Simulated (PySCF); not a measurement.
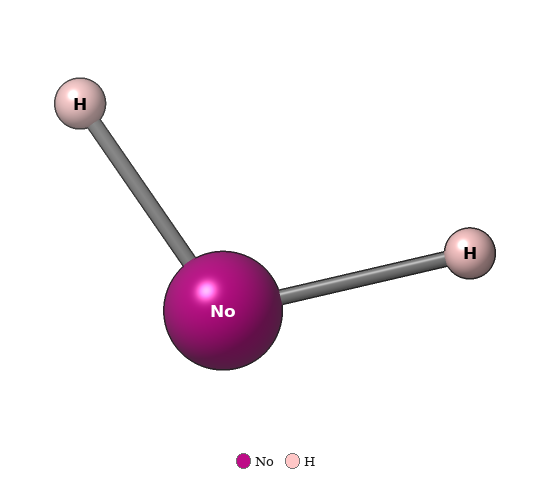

All atoms lie in one plane, which faces the viewer. The species is neutral and a spin singlet. The computed structure is the end point of a PBE0/RSC97/def2-TZVP with core potentials optimisation.

Q: Which symmetry elements does this geometry have?

A: It has 1 C2 axis and 2 mirror planes, so the point group is C2v. The group has 4 operations. The geometry is achiral, and symmetry allows a dipole moment.

The calculation behind this (3 atoms in its input) took 29 s (wall time) on 2 threads of Intel Xeon 6975P-C (Granite Rapids). The host was shared with other jobs.
